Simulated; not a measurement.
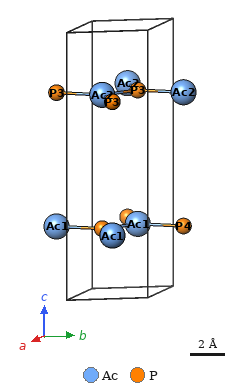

Solid AcP (built on the hBN type), before the relaxation. The picture is a ball-and-stick view of the cell of the calculation, seen slightly off an axis.

Case: volume × 1.020.

Level of theory: DFT LDA, scalar-relativistic, plane waves, PAW.

The input:
```yaml
crystal:
  lattice:
    - [4.9614138416, 0.0, 0.0]
    - [-2.4807069208, 4.2967104256, 0.0]
    - [0.0, 0.0, 16.1427405156]
  atoms:
    - { symbol: Ac, position: [0.3333333333, 0.6666666667, 0.25] }
    - { symbol: Ac, position: [0.6666666667, 0.3333333333, 0.75] }
    - { symbol: P, position: [0.3333333333, 0.6666666667, 0.75] }
    - { symbol: P, position: [0.6666666667, 0.3333333333, 0.25] }
basis:
  ecutwfc: 600
  ecutrho_ratio: 5
kpoints:
  mp_grid: { grid: [8, 8, 2] }
hamiltonian:
  xc: lda
scf:
  occupations: { method: gaussian, width: 0.05 }
output:
  forces: true
  stress: true
  eigenvalues: true
relax:
  f_tol: 0.01
  max_steps: 40
  cell: { stress_tol: 0.1, fix: [volume] }
```

Run as
```bash
dft run input.yaml --threads 4 --pin off --max-ram 4096MiB --backend cpu --events-out ev --progress --plain --runs-dir out
```

Q: Predict the outcome.

A: No atom moves by more than 0.005 Å relative to the cell. The drawn cell changes at constant volume: a = b 4.961 → 4.936 Å (−0.5 %), c 16.143 → 16.312 Å (+1.1 %). Near-neighbour distances that change, for instance: Ac1–P4 2.864 → 2.850 Å. The space group stays P6_3/mmc (No. 194). The energy falls by 6.3 meV per cell of the calculation in 1 accepted move (2 points after the start). All forces vanish by symmetry, so only the cell relaxes. Pressure: −0.38 GPa at the start and −0.08 GPa at the end. The SCF was repeated once at an unchanged geometry on a basis and grid sized afresh for the cell, which shifted the energy by less than 0.05 meV per cell of the calculation at most.

History of the run:

```
step  E − E(0), meV/atom  pressure, GPa                      note
   0                0.00          -0.38                          
   1               -1.58          -0.08                          
   2               -1.58          -0.08  same geometry, new basis
```

The structure at the end:

```
Ac P
1.0
     4.93557    0.00000    0.00000
    -2.46779    4.27433    0.00000
     0.00000    0.00000   16.31224
Ac P
2 2
Direct
  0.33333 0.66667 0.25000
  0.66667 0.33333 0.75000
  0.33333 0.66667 0.75000
  0.66667 0.33333 0.25000
```

After the run, drawn alike:

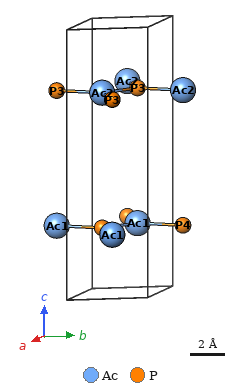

The LDA fixed-volume relaxation behind this (4 atoms in its input) took 28 s on 4 threads (processor not recorded). The program was a development build.
